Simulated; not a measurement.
# Simulated STM of Cr monolayer on Ta(110), started antiferromagnetic

Wanted: filled- and empty-state images of Cr monolayer on Ta(110), started antiferromagnetic.

Calculated with an electronic-structure code; plane-wave DFT, PBE, built-in PAW, in the first sound run; inputs show where later runs differ.

**1. The starting structure**

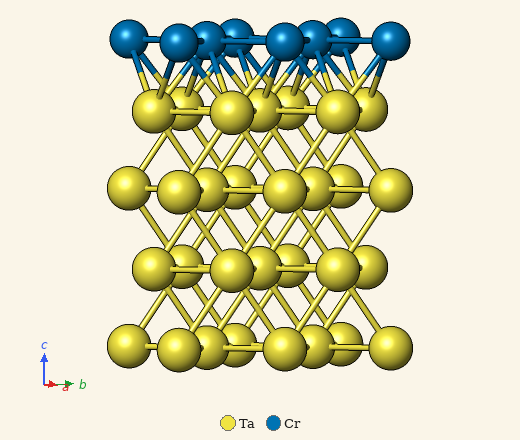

Start, viewed from the side, with the c axis up; tantalum yellow, chromium blue. 1×2×1 cells are drawn. Some periodic images of atoms are drawn too.

The cell holds 10 atoms: 8 Ta and 2 Cr. Its edges and angles: a = 4.681 Å, b = 3.310 Å, c = 26.106 Å, α = 90.0°, β = 90.0°, γ = 90.0°. Vacuum lies along c.

**2. Relaxation**

The structure is relaxed first, because levels and dipoles at a surface follow the positions of the outer atoms.

Input file input.yaml:

```yaml
crystal:
  lattice:
    - [4.6810468915, 0.0, 0.0]
    - [0.0, 3.31, 0.0]
    - [0.0, 0.0, 26.1060129824]
  atoms:
    - { symbol: Ta, position: [0.0, 0.0, 0.3255954866] }
    - { symbol: Ta, position: [0.5, 0.5, 0.3255954866] }
    - { symbol: Ta, position: [0.0, 0.5, 0.4152500596] }
    - { symbol: Ta, position: [0.5, 0.0, 0.4152500596] }
    - { symbol: Ta, position: [0.0, 0.0, 0.5049046325] }
    - { symbol: Ta, position: [0.5, 0.5, 0.5049046325] }
    - { symbol: Ta, position: [0.0, 0.5, 0.5945592055] }
    - { symbol: Ta, position: [0.5, 0.0, 0.5945592055] }
    - { symbol: Cr, position: [0.0, 0.0, 0.6744045134], spin: 3.0 }
    - { symbol: Cr, position: [0.5, 0.5, 0.6744045134], spin: -3.0 }
magnetization:
  spin_polarized: true
kpoints:
  mp_grid: { grid: [6, 8, 1] }
hamiltonian:
  xc: pbe
scf:
  occupations: { method: fermi_dirac, width: 0.1 }
  convergence: { dr2_threshold: 1.0e-08 }
efield:
  axis: 3
  dipole_correction: true
  ramp_position: 0.97
  ramp_width: 0.06
relax:
  f_tol: 0.015
  max_steps: 90
  constraints: [{ sites: [0, 1, 2, 3] }]
output:
  write_potential: true
  write_density: true
  volumetric_format: npy
```

Launch:

```sh
$ dft run input.yaml --threads 4 --pin off --max-ram 6144MiB --backend cpu --events-out ev --progress --plain --runs-dir out
```

Numbers of over 12 decimals in the logs are rounded to 6 here.

The log of the run:

```text
Engine: dft, aarch64-unknown-linux-gnu
Pseudopotentials: kind: paw
Pseudopotential: Ta, paw, valence charge 13, recommended cutoff 420 eV (normal), Ta.paw
Pseudopotential: Cr, paw, valence charge 14, recommended cutoff 420 eV (normal), Cr.paw
Functional definition: PBE
  parameter kappa = 0.804
  parameter beta = 0.066725
  exchange = pbe_x(kappa = kappa, mu = beta*pi^2/3)
  correlation = pbe_c(beta = beta)
Crystal: 10 atoms, lattice volume = 404.493 Å³
Basis set: ecut = 420 eV, 7971 PW (Γ), exchange–correlation on 64×48×360 points (8 copies of the dense FFT grid, shifted against one another)
Bands: 83, of which v1, the nominal top of the filled ones, is band 66 counted from 1 (65 counted from 0)
Symmetry: 4 space group operations
k-points: 20 of 48
Non-local potential: Ta, projectors of the file, l = 0: 3, l = 1: 2, l = 2: 2, l = 3: 1
Non-local potential: Cr, projectors of the file, l = 0: 3, l = 1: 2, l = 2: 3, l = 3: 1
PAW form: soft (Blöchl's): semilocal exchange-correlation on the pseudo side does not see the compensation charge
PAW one-centre angular grid: Ta, 590 points (default); XC on 64 Gauss nodes
PAW one-centre angular grid: Cr, 590 points (default); XC on 64 Gauss nodes
Initial density: superposition of atomic densities (neutral atoms: chi_scale 0, normalization atom)
Starting moments: Σ|m| = 6 μB on 2 of 10 sites
Initial wavefunctions: pseudopotential atomic-orbital guess
Functional: x = pbe(κ = 0.804, μ = 0.219515), c = pbe(β = 0.066725)
SCF iter   1: F=—  HF=-86213.533421 eV  |F-HF|=—  |Δ(HF+E_count)|=         —  Δρ=4.03e-2 (↑4.03e-2 ↓4.03e-2)  dr2=1.74e2  dr2_m=2.60e-1  M=0.001 μB ∫|m|=5.534 μB  β_m=0.30  ethr=3.10e-3  p=-0.000 e·Å  D=-3.13e-7 V/Å  ΔV_dip=0.00 eV  dr2_dipole=4.18e-1  V_vac-E_F(+/−)=7.45/7.45 eV  ⟨swp⟩=9.4  Hψ=16847  notcnv=0
Mixer restart at iter 1: flushing history
efield: sawtooth ramp at fractional position 0.9700 (set: `efield.ramp_position`, or a place that a band, a saddle search or an elastic batch's reference lends), width 0.0600; the density the first Hamiltonian is built on has a dipole p = -0.000 e·Å; the dipole correction subtracts the counter field D = -3.13e-7 V/Å, which shifts the + side's vacuum level by +0.00 eV against the − side's; the planar-averaged density in the ramp window peaks in size at 7.3e-6 e/Å³
preconditioner: auto → LDOS  [metal: Δε(μ)=0.012 eV  Ē_g=4.556 eV  σ=0.100 eV  W_gap=0.03  n_scr=70 (ndim 8)  ℏωp=13.3 eV  f_vac=0.496  D(μ)=7.41/eV (n_scr^D=36)]
spin=Collinear: LDOS preconditioning applied to the charge; magnetization (m = ρ↑ − ρ↓) channel mixes plain (no charge-response kernel on spin).
SCF iter   2: F=—  HF=-86209.567543 eV  |F-HF|=—  |Δ(HF+E_count)|=    3.97e0  Δρ=1.88e-2 (↑1.88e-2 ↓1.88e-2)  dr2=5.46e1  dr2_m=4.00e-2  M=0.003 μB ∫|m|=5.943 μB  β_m=0.44  ethr=3.10e-3  p=0.020 e·Å  D=8.98e-3 V/Å  ΔV_dip=-0.23 eV  dr2_dipole=9.31e-1  V_vac-E_F(+/−)=6.07/6.30 eV  ⟨swp⟩=4.3  Hψ=7856  notcnv=0  defer=64
density mixer auto → msr1: a metal under ldos (density of states about μ 2.08 of a free-electron gas's, 70 screened modes)
SCF iter   3: F=—  HF=-86208.213963 eV  |F-HF|=—  |Δ(HF+E_count)|=    1.35e0  Δρ=5.49e-3 (↑5.48e-3 ↓5.49e-3)  dr2=1.55e0  dr2_m=4.83e-2  M=0.001 μB ∫|m|=6.222 μB  β_m=0.49  ethr=3.10e-3  p=0.069 e·Å  D=3.10e-2 V/Å  ΔV_dip=-0.81 eV  dr2_dipole=2.29e-1  V_vac-E_F(+/−)=3.94/4.75 eV  ⟨swp⟩=6.0  Hψ=8027  notcnv=0  defer=29
SCF iter   4: F=—  HF=-86208.247989 eV  |F-HF|=—  |Δ(HF+E_count)|=   3.40e-2  Δρ=3.62e-3 (↑3.62e-3 ↓3.62e-3)  dr2=2.60e-1  dr2_m=3.12e-2  M=0.001 μB ∫|m|=6.310 μB  β_m=0.60  ethr=1.17e-3  p=0.065 e·Å  D=2.92e-2 V/Å  ΔV_dip=-0.76 eV  dr2_dipole=9.86e-2  V_vac-E_F(+/−)=4.14/4.91 eV  ⟨swp⟩=3.0  Hψ=4433  notcnv=0  defer=28
SCF iter   5: F=—  HF=-86208.296316 eV  |F-HF|=—  |Δ(HF+E_count)|=         —  Δρ=3.87e-3 (↑3.87e-3 ↓3.87e-3)  dr2=1.93e-2  dr2_m=5.37e-2  M=0.000 μB ∫|m|=6.698 μB  β_m=0.60  ethr=1.97e-4  p=0.075 e·Å  D=3.34e-2 V/Å  ΔV_dip=-0.87 eV  dr2_dipole=1.42e-3  V_vac-E_F(+/−)=3.99/4.86 eV  ⟨swp⟩=2.0  Hψ=4839  notcnv=0  defer=30
SCF iter   6: F=—  HF=-86208.290839 eV  |F-HF|=—  |Δ(HF+E_count)|=   5.48e-3  Δρ=1.80e-3 (↑1.80e-3 ↓1.80e-3)  dr2=2.60e-2  dr2_m=1.14e-2  M=0.000 μB ∫|m|=6.753 μB  β_m=0.80  ethr=1.46e-5  p=0.075 e·Å  D=3.34e-2 V/Å  ΔV_dip=-0.87 eV  dr2_dipole=6.47e-3  V_vac-E_F(+/−)=3.97/4.84 eV  ⟨swp⟩=2.4  Hψ=4353  notcnv=0  defer=30
SCF iter   7: F=—  HF=-86208.289060 eV  |F-HF|=—  |Δ(HF+E_count)|=   1.78e-3  Δρ=1.69e-4 (↑1.69e-4 ↓1.68e-4)  dr2=3.13e-4  dr2_m=6.48e-5  M=0.000 μB ∫|m|=6.807 μB  β_m=0.75  ethr=1.46e-5  p=0.072 e·Å  D=3.24e-2 V/Å  ΔV_dip=-0.85 eV  dr2_dipole=9.80e-6  V_vac-E_F(+/−)=3.93/4.78 eV  ⟨swp⟩=2.2  Hψ=4101  notcnv=0  defer=30
SCF iter   8: F=—  HF=-86208.289038 eV  |F-HF|=—  |Δ(HF+E_count)|=   2.14e-5  Δρ=5.74e-5 (↑5.74e-5 ↓5.62e-5)  dr2=9.59e-5  dr2_m=6.30e-6  M=-0.000 μB ∫|m|=6.811 μB  β_m=0.73  ethr=2.37e-7  p=0.072 e·Å  D=3.20e-2 V/Å  ΔV_dip=-0.84 eV  dr2_dipole=1.90e-5  V_vac-E_F(+/−)=3.93/4.77 eV  ⟨swp⟩=3.0  Hψ=6579  notcnv=0  defer=30
SCF iter   9: F=—  HF=-86208.289039 eV  |F-HF|=—  |Δ(HF+E_count)|=   8.76e-7  Δρ=2.55e-5 (↑2.55e-5 ↓2.52e-5)  dr2=1.74e-5  dr2_m=1.65e-6  M=0.000 μB ∫|m|=6.815 μB  β_m=0.83  ethr=7.27e-8  p=0.072 e·Å  D=3.20e-2 V/Å  ΔV_dip=-0.84 eV  dr2_dipole=1.61e-6  V_vac-E_F(+/−)=3.93/4.77 eV  ⟨swp⟩=2.1  Hψ=4396  notcnv=0  defer=30
SCF iter  10: F=—  HF=-86208.289044 eV  |F-HF|=—  |Δ(HF+E_count)|=   4.65e-6  Δρ=7.14e-6 (↑7.14e-6 ↓6.87e-6)  dr2=2.31e-6  dr2_m=8.91e-8  M=-0.000 μB ∫|m|=6.818 μB  β_m=0.82  ethr=1.32e-8  p=0.071 e·Å  D=3.18e-2 V/Å  ΔV_dip=-0.83 eV  dr2_dipole=3.67e-7  V_vac-E_F(+/−)=3.94/4.77 eV  ⟨swp⟩=2.1  Hψ=4520  notcnv=0  defer=30
SCF iter  11: F=—  HF=-86208.289044 eV  |F-HF|=—  |Δ(HF+E_count)|=   2.91e-7  Δρ=2.62e-6 (↑2.36e-6 ↓2.62e-6)  dr2=1.11e-7  dr2_m=1.69e-8  M=0.000 μB ∫|m|=6.819 μB  β_m=0.84  ethr=1.75e-9  p=0.071 e·Å  D=3.18e-2 V/Å  ΔV_dip=-0.83 eV  dr2_dipole=1.94e-8  V_vac-E_F(+/−)=3.94/4.77 eV  ⟨swp⟩=2.2  Hψ=4449  notcnv=0  defer=26
SCF iter  12: F=—  HF=-86208.289044 eV  |F-HF|=—  |Δ(HF+E_count)|=   7.47e-8  Δρ=1.44e-6 (↑1.04e-6 ↓1.44e-6)  dr2=1.35e-8  dr2_m=3.50e-9  M=-0.000 μB ∫|m|=6.819 μB  β_m=0.75  ethr=8.42e-11  p=0.071 e·Å  D=3.18e-2 V/Å  ΔV_dip=-0.83 eV  dr2_dipole=2.06e-11  V_vac-E_F(+/−)=3.94/4.77 eV  ⟨swp⟩=3.1  Hψ=6660  notcnv=0  defer=26
[...]
SCF iter   2: F=—  HF=-86208.290844 eV  |F-HF|=—  |Δ(HF+E_count)|=   8.49e-4  Δρ=4.95e-4 (↑4.95e-4 ↓4.95e-4)  dr2=3.87e-2  dr2_m=3.22e-4  M=0.000 μB ∫|m|=6.848 μB  β_m=0.54  ethr=5.25e-5  p=0.072 e·Å  D=3.21e-2 V/Å  ΔV_dip=-0.84 eV  dr2_dipole=7.48e-3  V_vac-E_F(+/−)=3.94/4.78 eV  ⟨swp⟩=1.2  Hψ=3848  notcnv=0  defer=26
density mixer auto → msr1: a metal under ldos (density of states about μ 2.46 of a free-electron gas's, 70 screened modes)
SCF iter   3: F=—  HF=-86208.289997 eV  |F-HF|=—  |Δ(HF+E_count)|=   8.47e-4  Δρ=9.13e-5 (↑9.10e-5 ↓9.13e-5)  dr2=3.32e-4  dr2_m=9.32e-6  M=-0.000 μB ∫|m|=6.849 μB  β_m=0.51  ethr=2.93e-5  p=0.072 e·Å  D=3.21e-2 V/Å  ΔV_dip=-0.84 eV  dr2_dipole=4.50e-5  V_vac-E_F(+/−)=3.93/4.77 eV  ⟨swp⟩=1.1  Hψ=3322  notcnv=0  defer=26
SCF iter   4: F=—  HF=-86208.289909 eV  |F-HF|=—  |Δ(HF+E_count)|=   8.72e-5  Δρ=3.93e-5 (↑3.93e-5 ↓3.91e-5)  dr2=2.94e-5  dr2_m=1.69e-6  M=-0.000 μB ∫|m|=6.846 μB  β_m=0.57  ethr=2.51e-7  p=0.072 e·Å  D=3.20e-2 V/Å  ΔV_dip=-0.84 eV  dr2_dipole=8.53e-6  V_vac-E_F(+/−)=3.93/4.77 eV  ⟨swp⟩=3.0  Hψ=5755  notcnv=0  defer=26
SCF iter   5: F=—  HF=-86208.289922 eV  |F-HF|=—  |Δ(HF+E_count)|=   1.26e-5  Δρ=1.40e-5 (↑1.40e-5 ↓1.40e-5)  dr2=2.36e-6  dr2_m=2.37e-7  M=0.000 μB ∫|m|=6.846 μB  β_m=0.62  ethr=2.22e-8  p=0.071 e·Å  D=3.19e-2 V/Å  ΔV_dip=-0.83 eV  dr2_dipole=3.54e-7  V_vac-E_F(+/−)=3.93/4.77 eV  ⟨swp⟩=2.0  Hψ=4178  notcnv=0  defer=26
SCF iter   6: F=—  HF=-86208.289924 eV  |F-HF|=—  |Δ(HF+E_count)|=   2.46e-6  Δρ=7.71e-6 (↑7.71e-6 ↓6.77e-6)  dr2=3.96e-7  dr2_m=1.22e-7  M=-0.000 μB ∫|m|=6.845 μB  β_m=0.80  ethr=1.79e-9  p=0.071 e·Å  D=3.19e-2 V/Å  ΔV_dip=-0.83 eV  dr2_dipole=9.20e-11  V_vac-E_F(+/−)=3.93/4.77 eV  ⟨swp⟩=2.1  Hψ=4528  notcnv=0  defer=26
SCF iter   7: F=—  HF=-86208.289925 eV  |F-HF|=—  |Δ(HF+E_count)|=   5.58e-7  Δρ=3.56e-6 (↑3.56e-6 ↓2.21e-6)  dr2=2.44e-7  dr2_m=9.43e-9  M=0.000 μB ∫|m|=6.845 μB  β_m=0.68  ethr=3.00e-10  p=0.071 e·Å  D=3.19e-2 V/Å  ΔV_dip=-0.83 eV  dr2_dipole=3.05e-8  V_vac-E_F(+/−)=3.93/4.77 eV  ⟨swp⟩=3.0  Hψ=6665  notcnv=0  defer=26
SCF iter   8: F=—  HF=-86208.289925 eV  |F-HF|=—  |Δ(HF+E_count)|=   9.56e-9  Δρ=1.02e-6 (↑1.02e-6 ↓9.63e-7)  dr2=9.15e-9  dr2_m=3.02e-9  M=-0.000 μB ∫|m|=6.845 μB  β_m=0.84  ethr=1.85e-10  p=0.071 e·Å  D=3.19e-2 V/Å  ΔV_dip=-0.83 eV  dr2_dipole=1.30e-9  V_vac-E_F(+/−)=3.93/4.77 eV  ⟨swp⟩=2.0  Hψ=5721  notcnv=0  defer=26
SCF iter   9: F=—  HF=-86208.289925 eV  |F-HF|=—  |Δ(HF+E_count)|=   1.78e-8  Δρ=2.82e-7 (↑2.82e-7 ↓2.40e-7)  dr2=1.42e-8  dr2_m=7.43e-11  M=0.000 μB ∫|m|=6.845 μB  β_m=0.75  ethr=6.93e-12  p=0.071 e·Å  D=3.19e-2 V/Å  ΔV_dip=-0.83 eV  dr2_dipole=6.91e-9  V_vac-E_F(+/−)=3.93/4.77 eV  ⟨swp⟩=3.4  Hψ=6410  notcnv=0  defer=26
SCF iter  10: F=-86208.289925 eV  HF=-86208.289925 eV  |F-HF|=9.76e-9  |Δ(HF+E_count)|=  6.69e-10  Δρ=3.15e-7 (↑1.50e-7 ↓3.15e-7)  dr2=6.76e-9  dr2_m=5.28e-11  M=-0.000 μB ∫|m|=6.845 μB  ethr=6.93e-12  p=0.071 e·Å  D=3.19e-2 V/Å  ΔV_dip=-0.83 eV  dr2_dipole=3.31e-9  V_vac-E_F(+/−)=3.93/4.77 eV  ⟨swp⟩=7.5  Hψ=19187  notcnv=0
SCF 3 converged in 10 iterations: F = -86208.289925 eV  dr2 = 6.76e-9
relax step   3: F+E_penalty+E_count = -86208.28992500 eV  Δ(F+E_penalty+E_count) = -8.811e-4 eV  max|allowed force component| = 6.574e-3 eV/Å  Δτ_max = 0.0125 Å  (10 SCF iters, accepted)
NSCF: frozen V_eff on 20 k-points
the band table was solved once a step of the walk had ended and its energy, with any forces and stress, was formed, with the checks that follow a solve (17741 applications of the Hamiltonian). They found nothing against the state; the energy, forces and stress were not computed again (output.eigenvalues in the input reference)
WARN: The output density's exchange-correlation potential varies sharply where the density is thin. Do not read a vacuum level from v_tot or v_xc, or from such a field of the output density. On a cell that repeats whose density bears no net charge and no dipole along the vacuum's axis use v_es (v_loc + v_h of the components); under efield.dipole_correction with no amplitude use v_es + v_field, which holds any externa [...]
SCF converged after 10 iterations
Magnetization: -0.0000 μB (66.0000 up, 66.0000 down)
Absolute magnetization: 6.8475 μB (∫|ρ↑−ρ↓|, with the PAW one-centre terms)
Spin contamination: 2.9237 ħ² per cell (⟨S²⟩ above its minimum at these occupations)
Per-site moments (μB) at R_I (Å): [(0.00419139, 1.182449), (-0.00419143, 1.182449), (-0.00231649, 1.180776), (0.00231653, 1.180776), (-0.035760, 1.180776), (0.035760, 1.180776), (-0.129468, 1.100436), (0.129469, 1.100436), (2.836808, 1.100436), (-2.836810, 1.100436)]
Free energy (F): -86208.289925 eV
Harris-Foulkes:  -86208.289925 eV  (|F-HF|=9.76e-9)
Internal energy: -86207.844441 eV  (E = F + TS)
E sigma→0 (E₀):  -86208.067183 eV
Entropy (-TS):   -0.445484 eV (-44.548 meV/atom)
Fermi energy:    5.403524 eV
Dipole field:    D = 0.031832 V/Å  (p = 0.071157 e·Å, saw-weighted, corrected)
Work function:   Φ+ = 3.9354 eV   Φ− = 4.7664 eV
Levels:          The Fermi level and band energies are counted from a zero that moves with the ramp; work functions are not
--- Per-component energies (eV) ---
  E_band       = -2878.500667
  E_kinetic    = 3598.979935
  E_local      = -148253.782009  (includes V_loc(G=0)·N_el)
  E_nonlocal   = 285.407251
  E_hartree    = 72428.982421
  E_xc         = -2016.806445
  E_vxc        = -1974.806783  (∫ρ·V_xc dr)
  E_paw        = -69569.117915  (= ΣΔE_a)
  E_vpaw       = -1391.652933  (= ΣTr[D̂ρ^β])
  E_aug_tail   = 0.001849  (compensation charges beyond the density's cutoff)
  E_efield     = 0.001133  (sawtooth field / dipole correction)
  E_vefield    = -0.616438  (∫n·V_field dr)
  E_ewald      = 57318.489340
  E_smearing   = -0.445484  (= −TS)
  E_closure    = 0.000000  (closes the sum)
  Σ components = -86208.289925   (vs F -86208.289925, Δ=0.00e0)
--- Forces (eV/Å), atoms counted from 1 ---
  atom   1  Ta     0.00000000     0.00000000     0.40576474
  atom   2  Ta     0.00000000     0.00000000     0.40576463
  atom   3  Ta     0.00000000     0.00000000    -0.40679449
  atom   4  Ta     0.00000000     0.00000000    -0.40679448
  atom   5  Ta     0.00000000     0.00000000     0.00158435
  atom   6  Ta     0.00000000     0.00000000     0.00158517
  atom   7  Ta     0.00000000     0.00000000    -0.00657423
  atom   8  Ta     0.00000000     0.00000000    -0.00656687
  atom   9  Cr     0.00000000     0.00000000     0.00603546
  atom  10  Cr     0.00000000     0.00000000     0.00603619
  max |Σ_I F_I| component: 4.05e-5 eV/Å
--- Band table (eV; the first three rows and the last of 40) ---
  k-point 0 ↑: bands = [... 62 lower, 5.4706, 5.5561, 5.8074, 5.8578, 5.9287, 6.2123, 6.4465, 6.5434, ... 13 higher]
  k-point 1 ↑: bands = [... 62 lower, 5.0791, 5.2402, 5.6326, 5.7168, 5.7678, 6.0356, 6.1591, 6.3109, ... 13 higher]
  k-point 2 ↑: bands = [... 62 lower, 4.8484, 4.9503, 5.0767, 5.3805, 5.5411, 5.6550, 5.7442, 6.1516, ... 13 higher]
  k-point 19 ↓: bands = [... 62 lower, 5.0947, 5.1375, 5.4247, 5.9448, 5.9802, 6.0241, 6.0384, 6.7603, ... 13 higher]
--- Relaxed structure (3 steps of the walk, 2 accepted, 0 SCFs on fresh bases) ---
  F+E_penalty+E_count = -86208.28992500 eV   max|allowed force component| = 6.574e-3 eV/Å
  atoms:
    - { symbol: Ta, position: [0.0, 0.0, 0.3255954866] }
    - { symbol: Ta, position: [0.500000, 0.500000, 0.3255954866] }
    - { symbol: Ta, position: [0.0, 0.500000, 0.415250] }
    - { symbol: Ta, position: [0.500000, 0.0, 0.415250] }
    - { symbol: Ta, position: [0.0, 0.0, 0.504714] }
    - { symbol: Ta, position: [0.500000, 0.500000, 0.504714] }
    - { symbol: Ta, position: [0.0, 0.500000, 0.594738] }
    - { symbol: Ta, position: [0.500000, 0.0, 0.594738] }
    - { symbol: Cr, position: [0.0, 0.0, 0.674885] }
    - { symbol: Cr, position: [0.500000, 0.500000, 0.674885] }
```

Run time: 1.9 min. Hardware: 4 threads of Arm Neoverse V2, shared host; peak memory 1.6 GiB; 7.4 min of CPU time.

Step by step:

```
step  energy less that of the first step (eV)  largest force component (eV/Å)
   1                                   0.0000                          0.0634
   2                                   0.0018                          0.1386
   3                                  -0.0009                          0.0066
```

Relaxation step 2 was tried and not accepted.

Forces are held to the 4 operations that the run works with; a distortion that breaks them can't arise in this run.

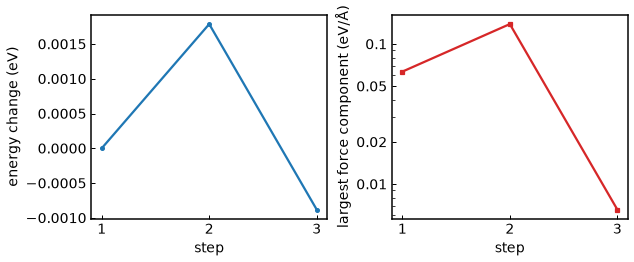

Energy and largest force along the relaxation.

The atoms that moved most (Å):

```
atom     dx     dy     dz  length
Cr10  0.000  0.000  0.013   0.013
 Cr9  0.000  0.000  0.013   0.013
```

Numbers from this step:

```yaml
energy_at_zero_smearing: -86208.0672 eV
work_function_upper_face: 3.935 eV
work_function_lower_face: 4.766 eV
dipole_along_the_normal: 0.07116 e·Å
step_between_the_vacuum_levels: -0.8310 eV
```

Site moment by atom:

```
atom  site moment (μB)
 Ta1              0.00
 Ta2              0.00
 Ta3              0.00
 Ta4              0.00
 Ta5             -0.04
 Ta6              0.04
 Ta7             -0.13
 Ta8              0.13
 Cr9              2.84
Cr10             -2.84
```

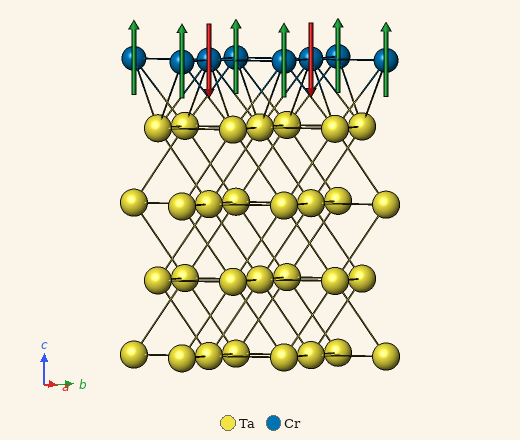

Site moment as arrows, the longest 2.84 μB. Up and down stand for the sign. Arrows give size and sign along the axis of quantisation, drawn up and down the page. The two directions have two colours. 1×2×1 cells are drawn. Some periodic images of atoms are drawn too.

The relaxation took 3 steps and lowered the energy by 8.8e-4 eV; the largest force on the free atoms ends at 0.0066 eV/Å.

The work function of the upper face is 3.94 eV.

(Part 1 of 3 ends here.)

[Logs are printed without paths, hosts, clocks, repeated set-up lines and the standing remarks that a program may print on its own settings, such as how far it seeks lower states.]

[Hosts, paths, dates, database ids (printed as entryN), source tags and the programs' standing remarks are cut or masked in the printed files.]
